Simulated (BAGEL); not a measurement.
# SiNH3ClF (SMILES N[SiH](F)Cl) at HF/STO-3G (density fitting with qzvpp-jkfit)

What is the vertical ionisation energy of SiNH3ClF at HF/STO-3G (density fitting with qzvpp-jkfit)? 

Program for the calculation: BAGEL 1.2.2.

1 further run of the same task is left out (it didn't finish).

### 1 The molecule

SiNH3ClF: 7 atoms, total charge 0, spin state singlet. SMILES: `N[SiH](F)Cl`. The coordinates come from a PBE0-D4/def2-TZVP relaxation. This is one conformer, not always the lowest.

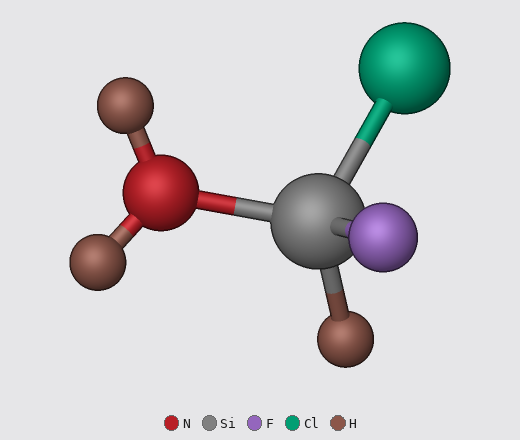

Viewed from a chosen angle; nitrogen red, silicon grey, fluorine purple, chlorine teal, hydrogen brown.

### 2 The energy at HF/STO-3G (density fitting with qzvpp-jkfit)

The input, job.json:

```json
{ "bagel": [

{
  "title": "molecule",
  "basis": "sto-3g",
  "df_basis": "qzvpp-jkfit",
  "angstrom": true,
  "geometry": [
    { "atom": "N", "xyz": [      -0.717200,      -0.734700,      -0.309900 ] },
    { "atom": "Si", "xyz": [       0.501500,       0.342900,       0.130400 ] },
    { "atom": "F", "xyz": [       0.745100,       0.460300,       1.700700 ] },
    { "atom": "Cl", "xyz": [      -0.054300,       2.205200,      -0.486900 ] },
    { "atom": "H", "xyz": [      -1.691000,      -0.482900,      -0.285700 ] },
    { "atom": "H", "xyz": [      -0.573900,      -1.730700,      -0.293500 ] },
    { "atom": "H", "xyz": [       1.789800,      -0.060200,      -0.455100 ] }
  ]
},

{
  "title": "hf"
},

{
  "title": "print",
  "file": "orbitals.molden",
  "orbitals": true
}

]}
```

The run is started by

```bash
$ BAGEL_NUM_THREADS=1 BAGEL job.json > job.out
```

The log of the run:

```text
* using 1 threads per process

  ===============================================================
  ===============================================================

  *** Geometry ***

  { "atom" : "N", "xyz" : [     -1.355312,     -1.388382,     -0.585626 ] },
  { "atom" : "Si", "xyz" : [      0.947698,      0.647987,      0.246420 ] },
  { "atom" : "F", "xyz" : [      1.408035,      0.869841,      3.213857 ] },
  { "atom" : "Cl", "xyz" : [     -0.102612,      4.167224,     -0.920108 ] },
  { "atom" : "H", "xyz" : [     -3.195527,     -0.912549,     -0.539895 ] },
  { "atom" : "H", "xyz" : [     -1.084514,     -3.270549,     -0.554635 ] },
  { "atom" : "H", "xyz" : [      3.382232,     -0.113762,     -0.860014 ] },

  Number of auxiliary basis functions:      464

  Since a DF basis is specified, we compute 2- and 3-index integrals:
    o Being stored without compression. Storage requirement is 0.004 GB

  Number of basis functions:       31
  Number of electrons      :       50

    * METHOD: MOLECULE                             0.15

  *** RHF ***

  === Nuclear Repulsion ===
   228.9084538153

      * DIIS with orbital gradients will be used.

  === RHF iteration (sto-3g) ===
      0       -893.71898255          0.01372540           0.02
      1       -893.79725917          0.00242573           0.02
      2       -893.79994788          0.00064863           0.02
      3       -893.80027868          0.00011615           0.02
      4       -893.80028956          0.00002837           0.02
      5       -893.80029018          0.00000580           0.02
      6       -893.80029020          0.00000119           0.02
      7       -893.80029020          0.00000036           0.02
      8       -893.80029020          0.00000009           0.02
      9       -893.80029020          0.00000002           0.02
     10       -893.80029020          0.00000000           0.02
    * SCF iteration converged.

    * Permanent dipole moment:
           (   -0.022106,     1.212266,    -0.094862) a.u.

    * METHOD: HF                                   0.34

    * METHOD: PRINT                                0.00

  ===============================================================
```

Run time: 0.64 s. Hardware: 1 thread of Arm Neoverse V2, shared host.

### 3 The doublet cation at the same level

The input, input.json:

```json
{ "bagel" : [

{
  "title" : "molecule",
  "basis" : "sto-3g",
  "df_basis" : "qzvpp-jkfit",
  "angstrom" : true,
  "geometry" : [
    { "atom" : "N", "xyz" : [      -0.717200,      -0.734700,      -0.309900 ] },
    { "atom" : "Si", "xyz" : [       0.501500,       0.342900,       0.130400 ] },
    { "atom" : "F", "xyz" : [       0.745100,       0.460300,       1.700700 ] },
    { "atom" : "Cl", "xyz" : [      -0.054300,       2.205200,      -0.486900 ] },
    { "atom" : "H", "xyz" : [      -1.691000,      -0.482900,      -0.285700 ] },
    { "atom" : "H", "xyz" : [      -0.573900,      -1.730700,      -0.293500 ] },
    { "atom" : "H", "xyz" : [       1.789800,      -0.060200,      -0.455100 ] }
  ]
},

{
  "title" : "uhf",
  "charge" : 1,
  "nopen" : 1
},

{
  "title" : "print",
  "file" : "orbitals.molden",
  "orbitals" : true
}

]}
```

The run is started by

```bash
$ BAGEL_NUM_THREADS=1 BAGEL input.json > input.out
```

The log of the run:

```text
* using 1 threads per process

  ===============================================================
  ===============================================================

  *** Geometry ***

  { "atom" : "N", "xyz" : [     -1.355312,     -1.388382,     -0.585626 ] },
  { "atom" : "Si", "xyz" : [      0.947698,      0.647987,      0.246420 ] },
  { "atom" : "F", "xyz" : [      1.408035,      0.869841,      3.213857 ] },
  { "atom" : "Cl", "xyz" : [     -0.102612,      4.167224,     -0.920108 ] },
  { "atom" : "H", "xyz" : [     -3.195527,     -0.912549,     -0.539895 ] },
  { "atom" : "H", "xyz" : [     -1.084514,     -3.270549,     -0.554635 ] },
  { "atom" : "H", "xyz" : [      3.382232,     -0.113762,     -0.860014 ] },

  Number of auxiliary basis functions:      464

  Since a DF basis is specified, we compute 2- and 3-index integrals:
    o Being stored without compression. Storage requirement is 0.004 GB

  Number of basis functions:       31
  Number of electrons      :       50

    * METHOD: MOLECULE                             0.15

  *** Open-shell HF ***

  === Nuclear Repulsion ===
   228.9084538153

      * DIIS with orbital gradients will be used.

  === UHF iteration (sto-3g) ===
      0       -893.38770335          0.03555069           0.05
      1       -893.52719458          0.01045864           0.05
      2       -893.53825414          0.00314227           0.05
      3       -893.53949587          0.00084835           0.05
      4       -893.53981786          0.00011469           0.05
      5       -893.53984786          0.00004562           0.05
      6       -893.53985462          0.00002270           0.05
      7       -893.53985634          0.00000916           0.05
      8       -893.53985651          0.00000418           0.05
      9       -893.53985657          0.00000192           0.05
     10       -893.53985659          0.00000056           0.05
     11       -893.53985659          0.00000015           0.05
     12       -893.53985659          0.00000007           0.05
     13       -893.53985659          0.00000005           0.05
     14       -893.53985659          0.00000003           0.05
     15       -893.53985659          0.00000001           0.05
     16       -893.53985659          0.00000001           0.05
    * SCF iteration converged.

    * S^2 (UHF) is 0.7612

    * Permanent dipole moment:
           (    1.153703,     3.413160,     0.547955) a.u.

    * METHOD: UHF                                  0.88

    * METHOD: PRINT                                0.00

  ===============================================================
```

It took 1.2 s on 1 thread of Arm Neoverse V2, shared host.

### 4 What came out

Level: HF/STO-3G (density fitting with qzvpp-jkfit).

| quantity | value |
| --- | --- |
| singlet SiNH3ClF: total energy | -893.80029 Eh |
| singlet SiNH3ClF: dipole moment | 3.09 D |
| singlet SiNH3ClF: HOMO energy | -9.47 eV |
| singlet SiNH3ClF: LUMO energy | 9.81 eV |
| singlet SiNH3ClF: HOMO–LUMO gap | 19.29 eV |
| doublet cation: total energy | -893.53986 Eh |
| doublet cation: ⟨S²⟩ | 0.761 |
| vertical ionisation energy (to the doublet cation) | 7.087 eV |

In words: The vertical ionisation energy comes to 7.09 eV (163 kcal/mol). −ε(HOMO) before ionisation, 9.47 eV, is 2.39 eV above this ionisation energy. In a minimal basis such a difference can be off by several eV, whatever the method.
